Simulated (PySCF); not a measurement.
Run report: C₄H₆F₄N₂Ti, geometry relaxation (part 2 of 2)

Continued. System: C₄H₆F₄N₂Ti (cis-Ti(NCMe)2F4), SMILES CC#[N]->[Ti]([F])([F])([F])([F])<-[N]#CC. Method: PBE0-D3(BJ)/def2-SVP geometry optimisation, gas phase (PySCF 2.14.0). The run did not end well. It belongs to a series of runs on one base structure; here: cis, NCMe.

Geometry of the input (Å):
```
Ti -0.4178  -0.0912  -0.5417
N  -0.5237  0.1345  1.6966
C  -1.5679  0.0683  2.2330
C  -2.6463  -0.0074  2.9526
H  -3.5523  -0.1494  2.1966
H  -2.9225  0.9087  3.5340
H  -2.7052  -0.8843  3.6272
F  -0.1820  -0.1075  -2.2895
N  1.7658  0.2249  -0.2605
C  2.3780  0.1028  -1.2522
C  3.1267  -0.0228  -2.4535
H  2.4725  -0.1051  -3.2937
H  3.6951  -0.8730  -2.4572
H  3.7237  0.8787  -2.5987
F  -2.2241  -0.2101  -0.4846
F  -0.3885  1.7510  -0.3867
F  -0.0600  -1.6186  -0.1614
```

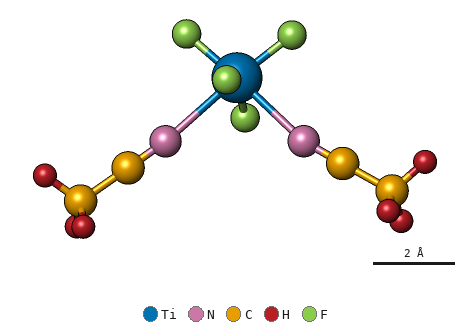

Figure 1. The geometry at step 31 of the log (ball-and-stick view, seen at a tilt).

Trajectory as extended XYZ, continued:
```
17
Properties=species:S:1:pos:R:3:forces:R:3 step=21 energy=-41174.82804
Ti   -1.3484   -0.2931   -1.4119   -0.0720  -0.0103   0.0640
N    -1.5324   -0.1583    0.9998    0.0227  -0.0630  -0.0348
C    -1.6985   -0.0944    2.1377    0.0001   0.0695  -0.0014
C    -1.9133    0.0126    3.5667    0.0002  -0.0248   0.0076
H    -2.9564    0.2964    3.7658   -0.0029  -0.0015  -0.0044
H    -1.2489    0.7798    3.9892   -0.0020  -0.0014  -0.0057
H    -1.7057   -0.9503    4.0546   -0.0024  -0.0008  -0.0036
F    -1.1023   -0.3390   -3.1347    0.0443  -0.0155   0.0017
N     1.0293    0.0576   -1.3552   -0.0220   0.0242  -0.0251
C     2.1535    0.1869   -1.5696    0.0111  -0.0003   0.0152
C     3.5661    0.3448   -1.8498   -0.0022  -0.0080   0.0002
H     3.7232    0.3940   -2.9367   -0.0006   0.0026   0.0000
H     4.1268   -0.5105   -1.4469    0.0029   0.0056   0.0000
H     3.9411    1.2711   -1.3924    0.0023   0.0027   0.0008
F    -3.0657   -0.5700   -1.3669    0.0093   0.0014   0.0012
F    -1.2569    1.4446   -1.0938    0.0041  -0.0042  -0.0042
F    -0.7400   -1.8730   -0.8955    0.0072   0.0238  -0.0114
17
Properties=species:S:1:pos:R:3:forces:R:3 step=22 energy=-41174.82910
Ti   -1.3351   -0.3026   -1.3945   -0.0374  -0.0134   0.0031
N    -1.5199   -0.1657    0.9977    0.0104  -0.0580   0.0136
C    -1.6988   -0.1002    2.1336    0.0003   0.0740  -0.0015
C    -1.9322    0.0112    3.5597   -0.0019  -0.0287  -0.0235
H    -2.9787    0.2944    3.7416   -0.0001  -0.0018   0.0031
H    -1.2747    0.7813    3.9873   -0.0009  -0.0014  -0.0001
H    -1.7303   -0.9500    4.0529   -0.0013  -0.0002   0.0013
F    -1.0736   -0.3558   -3.1160    0.0224  -0.0079   0.0139
N     1.0350    0.0574   -1.3385    0.0203   0.0172  -0.0110
C     2.1572    0.1898   -1.5618   -0.0174   0.0124   0.0113
C     3.5648    0.3584   -1.8594    0.0067  -0.0110  -0.0013
H     3.7037    0.4282   -2.9479    0.0042   0.0016   0.0025
H     4.1363   -0.5010   -1.4812   -0.0017   0.0064  -0.0018
H     3.9427    1.2783   -1.3914    0.0008   0.0008  -0.0005
F    -3.0523   -0.5811   -1.3597   -0.0027  -0.0075   0.0051
F    -1.2501    1.4375   -1.0855   -0.0024   0.0067  -0.0045
F    -0.7225   -1.8808   -0.8767    0.0007   0.0106  -0.0097
17
Properties=species:S:1:pos:R:3:forces:R:3 step=24 energy=-41174.83112
Ti   -1.3425   -0.3302   -1.4024    0.0415   0.0088  -0.0110
N    -1.5076   -0.1917    0.9768   -0.0069  -0.0541   0.0174
C    -1.6875   -0.1249    2.1123   -0.0001   0.0757   0.0062
C    -1.9222   -0.0099    3.5376   -0.0043  -0.0263  -0.0178
H    -2.9638    0.2924    3.7170    0.0025  -0.0024   0.0016
H    -1.2517    0.7485    3.9660   -0.0011  -0.0027   0.0037
H    -1.7390   -0.9745    4.0313    0.0008  -0.0019   0.0018
F    -1.0510   -0.3843   -3.1189   -0.0229  -0.0034  -0.0025
N     1.0262    0.0694   -1.3270    0.0052   0.0162   0.0138
C     2.1486    0.2207   -1.5368   -0.0072   0.0140  -0.0113
C     3.5555    0.4135   -1.8240    0.0045  -0.0090   0.0020
H     3.6983    0.5098   -2.9099    0.0010   0.0010   0.0014
H     4.1365   -0.4469   -1.4631   -0.0009   0.0009   0.0008
H     3.9205    1.3270   -1.3338   -0.0007   0.0018   0.0009
F    -3.0555   -0.6337   -1.3735   -0.0018  -0.0049  -0.0041
F    -1.2862    1.4139   -1.1037   -0.0093  -0.0024  -0.0043
F    -0.7071   -1.9000   -0.8877   -0.0005  -0.0113   0.0013
17
Properties=species:S:1:pos:R:3:forces:R:3 step=25 energy=-41174.83223
Ti   -1.3415   -0.3370   -1.4090    0.0522   0.0136  -0.0179
N    -1.5008   -0.2054    0.9673   -0.0113  -0.0393   0.0110
C    -1.6846   -0.1413    2.1022    0.0025   0.0537  -0.0075
C    -1.9246   -0.0376    3.5267   -0.0086  -0.0151   0.0127
H    -2.9726    0.2425    3.7059    0.0029  -0.0024  -0.0018
H    -1.2709    0.7321    3.9611   -0.0010  -0.0034   0.0009
H    -1.7230   -1.0005    4.0167    0.0016  -0.0025  -0.0017
F    -1.0392   -0.3871   -3.1234   -0.0325  -0.0002  -0.0111
N     1.0254    0.0870   -1.3190   -0.0105   0.0222   0.0185
C     2.1472    0.2497   -1.5232    0.0029  -0.0032  -0.0186
C     3.5544    0.4489   -1.8047   -0.0009  -0.0014   0.0048
H     3.7015    0.5473   -2.8898   -0.0015   0.0016  -0.0008
H     4.1366   -0.4102   -1.4430    0.0021  -0.0022   0.0032
H     3.9148    1.3626   -1.3117   -0.0013   0.0024   0.0017
F    -3.0518   -0.6556   -1.3834    0.0004  -0.0018  -0.0048
F    -1.3049    1.4082   -1.1117   -0.0034  -0.0048   0.0009
F    -0.6945   -1.9041   -0.9010    0.0064  -0.0171   0.0107
17
Properties=species:S:1:pos:R:3:forces:R:3 step=27 energy=-41174.83321
Ti   -1.3073   -0.3320   -1.4057    0.0307   0.0050  -0.0257
N    -1.5052   -0.2304    0.9695   -0.0002   0.0113   0.0004
C    -1.7164   -0.1798    2.1003    0.0007  -0.0205  -0.0301
C    -1.9930   -0.1230    3.5198   -0.0073   0.0089   0.0534
H    -3.0642    0.0637    3.6823   -0.0006  -0.0013  -0.0060
H    -1.4162    0.6891    3.9848   -0.0005  -0.0014  -0.0050
H    -1.7204   -1.0757    3.9955    0.0002  -0.0012  -0.0050
F    -1.0007   -0.3691   -3.1194   -0.0150   0.0061  -0.0118
N     1.0580    0.1405   -1.2988   -0.0392   0.0247   0.0010
C     2.1751    0.3202   -1.5144    0.0165  -0.0388  -0.0055
C     3.5799    0.5247   -1.8045   -0.0071   0.0125   0.0049
H     3.7227    0.6111   -2.8911   -0.0030   0.0019  -0.0029
H     4.1665   -0.3281   -1.4352    0.0051  -0.0018   0.0027
H     3.9384    1.4453   -1.3233   -0.0015   0.0026   0.0016
F    -3.0125   -0.6780   -1.3938    0.0017  -0.0004   0.0008
F    -1.3017    1.4110   -1.0976    0.0095  -0.0032   0.0087
F    -0.6315   -1.8903   -0.9081    0.0100  -0.0046   0.0186
17
Properties=species:S:1:pos:R:3:forces:R:3 step=28 energy=-41174.83316
Ti   -1.2876   -0.3263   -1.4013    0.0100  -0.0067  -0.0165
N    -1.5128   -0.2371    0.9762    0.0088   0.0279   0.0041
C    -1.7359   -0.1925    2.1051   -0.0031  -0.0404  -0.0216
C    -2.0284   -0.1520    3.5226   -0.0021   0.0123   0.0316
H    -3.1061    0.0026    3.6747   -0.0021  -0.0008  -0.0031
H    -1.4798    0.6729    3.9987   -0.0005   0.0000  -0.0041
H    -1.7332   -1.1000    3.9941   -0.0010  -0.0003  -0.0024
F    -0.9876   -0.3593   -3.1165    0.0020   0.0058  -0.0027
N     1.0747    0.1560   -1.2960   -0.0300   0.0194  -0.0136
C     2.1901    0.3377   -1.5191    0.0103  -0.0364   0.0092
C     3.5931    0.5459   -1.8146   -0.0041   0.0107   0.0010
H     3.7315    0.6318   -2.9018   -0.0008   0.0011  -0.0011
H     4.1837   -0.3047   -1.4462    0.0028   0.0014   0.0000
H     3.9501    1.4683   -1.3355   -0.0010   0.0018   0.0008
F    -2.9917   -0.6783   -1.3934    0.0003  -0.0012   0.0017
F    -1.2856    1.4146   -1.0850    0.0077  -0.0004   0.0066
F    -0.6029   -1.8804   -0.9019    0.0027   0.0058   0.0101
17
Properties=species:S:1:pos:R:3:forces:R:3 step=30 energy=-41174.83334
Ti   -1.2699   -0.3301   -1.3992   -0.0009  -0.0118   0.0030
N    -1.5125   -0.2457    0.9819    0.0102   0.0294   0.0064
C    -1.7473   -0.2040    2.1085   -0.0074  -0.0333   0.0052
C    -2.0550   -0.1643    3.5239    0.0012   0.0072  -0.0118
H    -3.1334   -0.0032    3.6636   -0.0010  -0.0004   0.0010
H    -1.5061    0.6565    4.0066   -0.0004   0.0002   0.0002
H    -1.7709   -1.1152    3.9964   -0.0004  -0.0001   0.0010
F    -0.9718   -0.3615   -3.1150    0.0039   0.0023   0.0039
N     1.0842    0.1581   -1.2976   -0.0049   0.0058  -0.0173
C     2.1989    0.3413   -1.5227    0.0008  -0.0104   0.0143
C     3.5991    0.5635   -1.8204    0.0012   0.0025  -0.0022
H     3.7324    0.6638   -2.9071    0.0011   0.0001   0.0011
H     4.1989   -0.2861   -1.4644   -0.0004   0.0020  -0.0005
H     3.9495    1.4834   -1.3316    0.0001   0.0003   0.0001
F    -2.9731   -0.6874   -1.3930   -0.0002   0.0008  -0.0021
F    -1.2713    1.4096   -1.0772    0.0012   0.0006   0.0009
F    -0.5800   -1.8794   -0.8925   -0.0042   0.0048  -0.0031
17
Properties=species:S:1:pos:R:3:forces:R:3 step=31 energy=-41174.83334
Ti   -1.2603   -0.3331   -1.3988   -0.0013  -0.0060   0.0117
N    -1.5086   -0.2520    0.9845    0.0084   0.0272   0.0014
C    -1.7524   -0.2123    2.1093   -0.0081  -0.0274   0.0114
C    -2.0714   -0.1722    3.5223    0.0013   0.0054  -0.0164
H    -3.1498   -0.0037    3.6534   -0.0001  -0.0003   0.0005
H    -1.5207    0.6444    4.0101   -0.0006  -0.0003   0.0013
H    -1.7980   -1.1255    3.9963    0.0003  -0.0003   0.0004
F    -0.9595   -0.3621   -3.1142   -0.0018  -0.0003   0.0012
N     1.0896    0.1599   -1.2983    0.0051  -0.0022  -0.0126
C     2.2042    0.3451   -1.5224   -0.0002   0.0023   0.0105
C     3.6031    0.5754   -1.8202    0.0015   0.0004  -0.0016
H     3.7345    0.6828   -2.9065    0.0007  -0.0002   0.0008
H     4.2080   -0.2728   -1.4700   -0.0008   0.0000   0.0009
H     3.9489    1.4943   -1.3265    0.0009  -0.0001   0.0003
F    -2.9628   -0.6940   -1.3948   -0.0008   0.0026  -0.0037
F    -1.2652    1.4059   -1.0733   -0.0016   0.0006  -0.0012
F    -0.5683   -1.8806   -0.8905   -0.0030  -0.0015  -0.0049
17
Properties=species:S:1:pos:R:3:forces:R:3 step=33 energy=-41174.83373
Ti   -1.2496   -0.3321   -1.4095   -0.0066   0.0074   0.0118
N    -1.4975   -0.2640    0.9794    0.0024   0.0234  -0.0100
C    -1.7573   -0.2321    2.1009   -0.0022  -0.0185  -0.0016
C    -2.0956   -0.1978    3.5091   -0.0014   0.0023   0.0045
H    -3.1760   -0.0321    3.6265   -0.0002  -0.0001  -0.0018
H    -1.5535    0.6183    4.0073   -0.0012  -0.0002   0.0000
H    -1.8267   -1.1518    3.9844    0.0002  -0.0007  -0.0019
F    -0.9483   -0.3509   -3.1247   -0.0055  -0.0056  -0.0031
N     1.0955    0.1671   -1.3079    0.0104  -0.0125  -0.0005
C     2.2123    0.3578   -1.5149    0.0010   0.0148   0.0010
C     3.6132    0.6001   -1.7935   -0.0005  -0.0017   0.0018
H     3.7582    0.7119   -2.8776    0.0001  -0.0004   0.0000
H     4.2207   -0.2438   -1.4376   -0.0002  -0.0022   0.0020
H     3.9444    1.5205   -1.2925    0.0014  -0.0006   0.0004
F    -2.9517   -0.6957   -1.4075    0.0000   0.0025   0.0005
F    -1.2598    1.4049   -1.0736   -0.0014   0.0006  -0.0006
F    -0.5567   -1.8809   -0.9080    0.0036  -0.0084  -0.0025
17
Properties=species:S:1:pos:R:3:forces:R:3 step=34 energy=-41174.83403
Ti   -1.2454   -0.3266   -1.4180   -0.0061   0.0092   0.0047
N    -1.4899   -0.2688    0.9726   -0.0013   0.0236  -0.0127
C    -1.7595   -0.2431    2.0920    0.0020  -0.0161  -0.0103
C    -2.1100   -0.2161    3.4971   -0.0032   0.0007   0.0166
H    -3.1930   -0.0620    3.6058   -0.0002  -0.0001  -0.0026
H    -1.5809    0.6043    4.0023   -0.0014   0.0001  -0.0014
H    -1.8352   -1.1683    3.9725   -0.0004  -0.0004  -0.0027
F    -0.9465   -0.3389   -3.1335   -0.0042  -0.0063  -0.0042
N     1.0990    0.1732   -1.3148    0.0066  -0.0131   0.0060
C     2.2179    0.3666   -1.5078    0.0020   0.0141  -0.0037
C     3.6214    0.6118   -1.7695   -0.0013  -0.0019   0.0035
H     3.7800    0.7202   -2.8521    0.0002  -0.0004  -0.0003
H     4.2265   -0.2293   -1.4029    0.0005  -0.0023   0.0019
H     3.9439    1.5348   -1.2675    0.0012  -0.0004   0.0005
F    -2.9477   -0.6895   -1.4157    0.0001   0.0007   0.0041
F    -1.2566    1.4092   -1.0756    0.0002   0.0004   0.0005
F    -0.5527   -1.8781   -0.9246    0.0053  -0.0080   0.0001
17
Properties=species:S:1:pos:R:3:forces:R:3 step=36 energy=-41174.83469
Ti   -1.2319   -0.3051   -1.4434    0.0056  -0.0080  -0.0146
N    -1.4701   -0.2758    0.9464   -0.0109   0.0319  -0.0032
C    -1.7692   -0.2688    2.0586    0.0078  -0.0195  -0.0107
C    -2.1573   -0.2681    3.4541   -0.0023  -0.0009   0.0132
H    -3.2485   -0.1612    3.5343   -0.0006   0.0001  -0.0015
H    -1.6775    0.5695    3.9798   -0.0012   0.0009  -0.0027
H    -1.8550   -1.2121    3.9293   -0.0015   0.0009  -0.0013
F    -0.9421   -0.3041   -3.1602    0.0038  -0.0002   0.0001
N     1.1129    0.1925   -1.3283   -0.0060  -0.0035   0.0125
C     2.2370    0.3915   -1.4804   -0.0001   0.0003  -0.0077
C     3.6490    0.6381   -1.6903    0.0002  -0.0010   0.0035
H     3.8500    0.7304   -2.7673    0.0015   0.0000   0.0006
H     4.2407   -0.1957   -1.2870    0.0017   0.0003   0.0005
H     3.9491    1.5695   -1.1900    0.0002   0.0002   0.0008
F    -2.9350   -0.6650   -1.4364    0.0000  -0.0031   0.0075
F    -1.2421    1.4280   -1.0862    0.0024   0.0001   0.0005
F    -0.5385   -1.8641   -0.9728   -0.0005   0.0013   0.0025
17
Properties=species:S:1:pos:R:3:forces:R:3 step=37 energy=-41174.83484
Ti   -1.2139   -0.2897   -1.4697    0.0129  -0.0175  -0.0186
N    -1.4551   -0.2836    0.9202   -0.0194   0.0361   0.0015
C    -1.7827   -0.2938    2.0244    0.0112  -0.0209  -0.0008
C    -2.2062   -0.3163    3.4097    0.0006  -0.0014   0.0008
H    -3.3023   -0.2488    3.4617   -0.0007   0.0005  -0.0006
H    -1.7704    0.5340    3.9528   -0.0009   0.0015  -0.0023
H    -1.8830   -1.2525    3.8864   -0.0018   0.0015   0.0000
F    -0.9272   -0.2776   -3.1868    0.0082   0.0030   0.0026
N     1.1286    0.2088   -1.3369   -0.0105  -0.0020   0.0160
C     2.2561    0.4140   -1.4501   -0.0023  -0.0015  -0.0095
C     3.6732    0.6678   -1.6104    0.0025  -0.0017   0.0020
H     3.9125    0.7558   -2.6798    0.0018   0.0000   0.0015
H     4.2545   -0.1604   -1.1813    0.0018   0.0017   0.0000
H     3.9496    1.6036   -1.1045   -0.0001   0.0001   0.0012
F    -2.9172   -0.6498   -1.4614    0.0004  -0.0041   0.0062
F    -1.2256    1.4408   -1.1000    0.0014   0.0002  -0.0018
F    -0.5193   -1.8530   -1.0140   -0.0051   0.0046   0.0018
17
Properties=species:S:1:pos:R:3:forces:R:3 step=39 energy=-41174.83591
Ti   -1.2013   -0.2887   -1.5291    0.0147  -0.0207  -0.0028
N    -1.4613   -0.2874    0.8566   -0.0200   0.0349   0.0023
C    -1.7994   -0.3070    1.9575    0.0117  -0.0215   0.0245
C    -2.2335   -0.3418    3.3399    0.0027   0.0011  -0.0264
H    -3.3317   -0.3142    3.3824   -0.0002   0.0004   0.0006
H    -1.8334    0.5253    3.8838   -0.0006   0.0011   0.0006
H    -1.8804   -1.2648    3.8212   -0.0011   0.0011   0.0024
F    -0.8980   -0.2738   -3.2429    0.0085   0.0043   0.0034
N     1.1342    0.2091   -1.3402   -0.0042  -0.0078   0.0108
C     2.2650    0.4222   -1.3879   -0.0063   0.0129  -0.0085
C     3.6861    0.6930   -1.4629    0.0055  -0.0071  -0.0017
H     3.9832    0.8155   -2.5143   -0.0001  -0.0006   0.0017
H     4.2523   -0.1422   -1.0270    0.0002   0.0021  -0.0003
H     3.9239    1.6157   -0.9152   -0.0005  -0.0007   0.0014
F    -2.9047   -0.6492   -1.5303    0.0010  -0.0012  -0.0036
F    -1.2171    1.4423   -1.1591   -0.0030  -0.0010  -0.0048
F    -0.5125   -1.8547   -1.0723   -0.0082   0.0029   0.0004
17
Properties=species:S:1:pos:R:3:forces:R:3 step=40 energy=-41174.83658
Ti   -1.1920   -0.2989   -1.5400    0.0080  -0.0137   0.0099
N    -1.4845   -0.2809    0.8379   -0.0104   0.0352   0.0049
C    -1.8186   -0.2923    1.9400    0.0068  -0.0227   0.0307
C    -2.2477   -0.3168    3.3242    0.0018   0.0035  -0.0335
H    -3.3458   -0.2910    3.3703    0.0001   0.0000   0.0010
H    -1.8474    0.5558    3.8591   -0.0001  -0.0002   0.0024
H    -1.8910   -1.2351    3.8116    0.0002   0.0006   0.0034
F    -0.8606   -0.2938   -3.2489   -0.0039   0.0030   0.0008
N     1.1392    0.1973   -1.3159    0.0118  -0.0138   0.0031
C     2.2706    0.4074   -1.3623   -0.0084   0.0259  -0.0056
C     3.6915    0.6803   -1.4355    0.0041  -0.0097  -0.0033
H     3.9849    0.8300   -2.4844   -0.0011  -0.0014   0.0005
H     4.2604   -0.1650   -1.0231   -0.0009  -0.0004   0.0003
H     3.9306    1.5891   -0.8654   -0.0002  -0.0014   0.0007
F    -2.8953   -0.6591   -1.5615    0.0024   0.0022  -0.0116
F    -1.2105    1.4349   -1.1827   -0.0070  -0.0014  -0.0040
F    -0.5122   -1.8626   -1.0630   -0.0034  -0.0058   0.0004
```

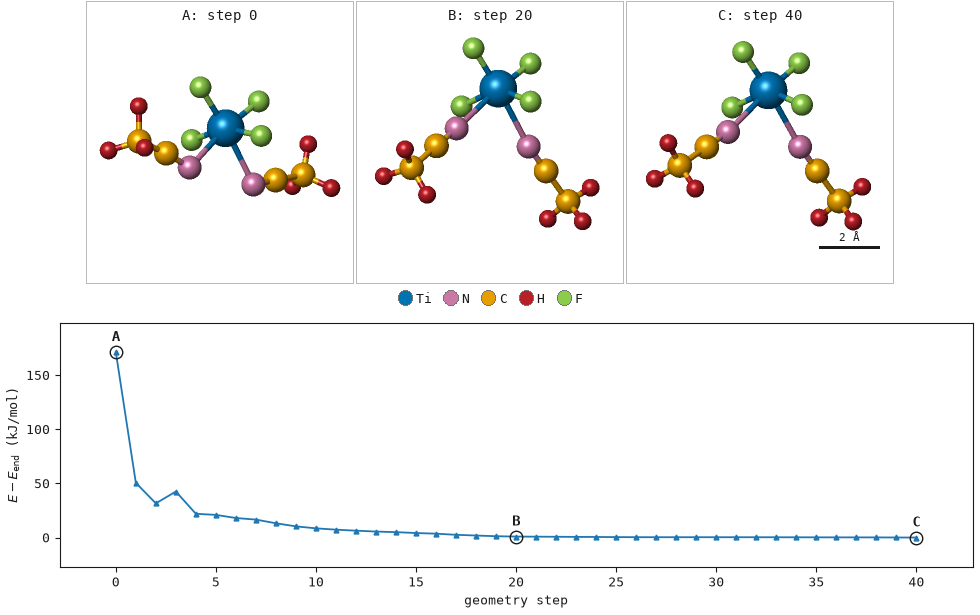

Figure 2. Frames of the relaxation (ball-and-stick view, seen at a tilt) above the curves, on which the letters mark them (steps are counted from 0).

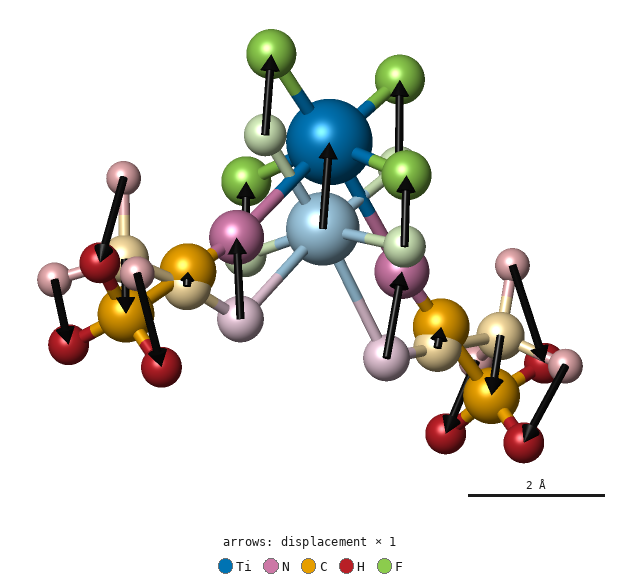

Figure 3. Start (faint) and end (solid) with the displacements as black arrows, at true length (ball-and-stick view, seen at a tilt). The two geometries are laid on each other by the best rigid fit. The relaxation stopped without meeting its thresholds, so the last structure isn't shown to be converged. The largest moves after the best rigid fit, 1.53 Å, are those of H5 and H12. Largest moves by element: H 1.53 Å, N 1.36 Å, F 1.30 Å, Ti 1.28 Å, C 0.92 Å. Distances before and after: Ti1–N9 2.224 → 2.394 Å, Ti1–F17 1.614 → 1.771 Å, C3–C4 1.299 → 1.449 Å, Ti1–N2 2.252 → 2.396 Å. Among the angles that change: Ti1–N9–C10 113.0° → 172.2°, Ti1–N2–C3 119.3° → 170.1°, F16–Ti1–F17 156.9° → 144.5°. Over 40 geometry steps the energy falls by 171.3 kJ/mol. The largest force component goes from 8.8 to 0.035 eV/Å. (Atoms are counted from 1 in the order of the input.)

Timing: the PBE0-D3(BJ)/def2-SVP geometry optimisation behind this (17 atoms in its input) lasted 6.9 min of wall time on 2 threads of Intel Xeon 6975P-C, with a peak memory of 1.1 GiB. The host was shared with other jobs.
